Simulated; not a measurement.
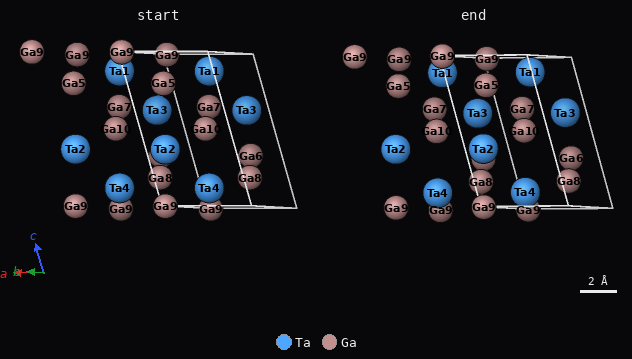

The structure of a crystal of Ta₂Ga₃ (a generated structure, set up in P1) (coarse preliminary run) before (left) and after (right) a relaxation, at one scale.

Style: spheres-only. Shown: the cell of the calculation, reduced to other axes, repeated 2 × 1 × 1 with one cell outlined, from a free direction. Lengths and directions refer to the drawn axes.

Theory: DFT PBE, scalar-relativistic, plane waves, PAW.

Input
```yaml
crystal:
  lattice:
    - [0.021085366, -5.0284503274, 0.0002375054]
    - [2.505364959, -2.5245883448, -3.8111579273]
    - [7.7178392238, -2.5460327147, 3.958812434]
  atoms:
    - { symbol: Ta, position: [0.5974148969, 0.6610686501, 0.1159569511] }
    - { symbol: Ta, position: [0.0785922349, 0.145094343, 0.63164668] }
    - { symbol: Ta, position: [0.9288377272, 0.9063996041, 0.3665917828] }
    - { symbol: Ta, position: [0.3532315486, 0.3615484993, 0.8794950858] }
    - { symbol: Ga, position: [0.1419333594, 0.507869416, 0.1989975344] }
    - { symbol: Ga, position: [0.697740993, 0.9829234289, 0.6587106019] }
    - { symbol: Ga, position: [0.3244979618, -0.0140001209, 0.3420689095] }
    - { symbol: Ga, position: [0.8815802424, 0.4737777345, 0.8097161126] }
    - { symbol: Ga, position: [-0.0417155989, 1.0009490958, 0.0034667367] }
    - { symbol: Ga, position: [0.5378866347, 0.4743693493, 0.4933496051] }
basis:
  ecutwfc: 420
kpoints:
  mp_grid: { grid: [6, 6, 6] }
hamiltonian:
  xc: pbe
scf:
  occupations: { method: gaussian, width: 0.2 }
  lower_state_search: "off"
output:
  forces: true
  stress: true
  eigenvalues: true
relax:
  adjacent_minimum: "off"
  f_tol: 0.025
  max_steps: 60
  cell: { stress_tol: 0.25 }
```

Command:
```bash
dft run input.yaml --threads 1 --pin off --max-ram 2560MiB --backend cpu --events-out ev --progress --plain --runs-dir out
```

Summarise the run.

The run was cut off at its time limit before the relaxation converged, so the last structure is only a point on the way. The energy falls by 3.355 eV per cell of the calculation in 2 geometry steps. The largest force component goes from 7.5 to 1.2 eV/Å. Pressure: 2.62 GPa at the start and 1.15 GPa at the end. The largest move relative to the cell is that of Ga7, 0.32 Å roughly along +a. Largest moves by element: Ga 0.32 Å, Ta 0.27 Å. The volume changes by −4.3 %, with a 5.028 → 4.911 Å (−2.3 %), b 5.193 → 5.169 Å (−0.5 %), c 9.004 → 8.797 Å (−2.3 %), β 74.2° → 75.2°, γ 61.3° → 61.7°. Near-neighbour distances that change, for instance: Ta3–Ga7 2.928 → 2.525 Å, Ta1–Ta4 3.607 → 3.212 Å, Ta3–Ga7 (another image) 2.165 → 2.454 Å, Ta1–Ga8 2.876 → 2.590 Å. Bond angles that change, for instance: Ta1–Ga5–Ga7 108.2° → 122.7°, Ta3–Ga7–Ga5 101.4° → 89.0°, Ta2–Ga6–Ta4 78.9° → 89.2°. The space group stays P1 (No. 1).

Timing: the PBE cell relaxation behind this (10 atoms in its input) was stopped at its time limit after 9.2 min of wall time on one thread of Arm Neoverse V2, with a peak memory of 1.3 GiB. The host was shared, so the time is rough. The program was a development build.
